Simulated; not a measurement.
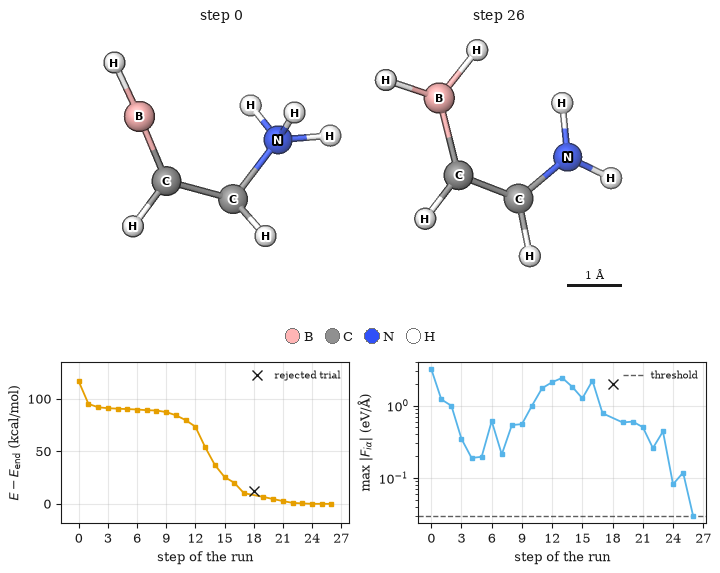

First and last geometry of a relaxation of C2H6BN, with the history of the run. A ball-and-stick model, seen at a tilt.



These are results of RKS PBE-D4/def2-SVP, not measurements.

Input
```yaml
crystal:
  periodic: [false, false, false]
  atoms:
    - {symbol: B, position_ang: [-1.109239, 1.188255, -0.705227]}
    - {symbol: C, position_ang: [-0.956739, -0.101914, -0.242985]}
    - {symbol: C, position_ang: [0.239410, -0.809764, 0.331638]}
    - {symbol: N, position_ang: [1.464411, -0.039032, 0.434969]}
    - {symbol: H, position_ang: [-1.284280, 2.278347, -1.109078]}
    - {symbol: H, position_ang: [-1.875291, -0.695386, -0.315305]}
    - {symbol: H, position_ang: [-0.006931, -1.183795, 1.331917]}
    - {symbol: H, position_ang: [2.313939, -0.137080, 0.990926]}
    - {symbol: H, position_ang: [1.321210, 0.775753, 1.019699]}
    - {symbol: H, position_ang: [1.753260, 0.289858, -0.478644]}
basis:
  gaussian: {orbitals: def2-SVP}
hamiltonian: {xc: pbe, dispersion: d4}
relax: {f_tol: 0.03, max_steps: 250}
```

Run as
```bash
dft run in.yaml --threads 2 --pin off --events-out ev --progress --plain --max-ram 4352MiB
```

Question: What do the curves and the structures tell?

Answer: It converged. The atom that moves furthest after the best rigid fit is H9 (2.13 Å). Largest moves by element: H 2.13 Å, B 0.57 Å, N 0.41 Å, C 0.31 Å. Near-neighbour distances that change, for instance: N4–H9 1.013 → 2.833 Å, B1–H9 3.009 → 1.230 Å, B1–C2 1.379 → 1.510 Å, C2–C3 1.504 → 1.389 Å. New bonds form, among them: B1–H9 (3.01 → 1.23 Å). Bonds break, among them: N4–H9 (1.01 → 2.83 Å). Bond angles that change, for instance: C2–B1–H5 177.7° → 122.0°, H8–N4–H10 106.6° → 119.0°, C3–N4–H8 133.7° → 121.9°. The energy falls by 116.7 kcal/mol in 25 accepted moves (26 points after the start). Largest force component: 3.2 eV/Å at the start, 0.03 eV/Å at the end. The line search rejected the trial step at point 18 of the run, counted from 0.

Cost: the run behind this (10 atoms in its input) took 38 s of wall time on 2 threads of Arm Neoverse V1. The host was shared with other jobs. The program was a development build.
